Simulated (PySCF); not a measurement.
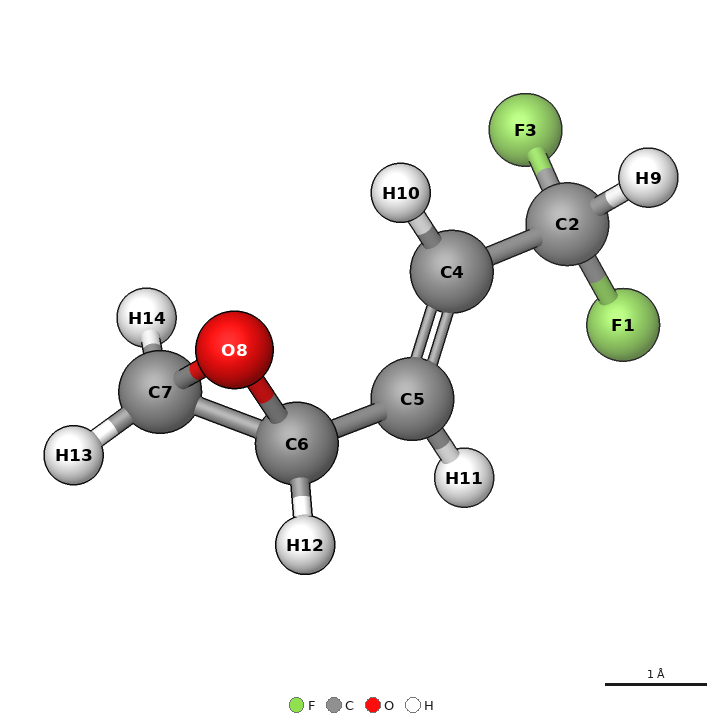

Numbered structure. Computed geometry: GFN2-xTB optimisation. No frequency run is at hand to confirm it as a minimum.

List the bonds and their lengths.

```csv
bond,length (Å),order
F1–C2,1.354,single
C2–F3,1.361,single
C2–C4,1.496,single
C2–H9,1.104,single
C4–C5,1.325,double
C4–H10,1.081,single
C5–C6,1.479,single
C5–H11,1.081,single
C6–C7,1.473,single
C6–O8,1.398,single
C6–H12,1.088,single
C7–O8,1.393,single
C7–H13,1.084,single
C7–H14,1.084,single
```

The PBE0/pcSseg-1 NMR shielding run behind this (14 atoms in its input) took 20 s of wall time on one thread (processor not recorded).
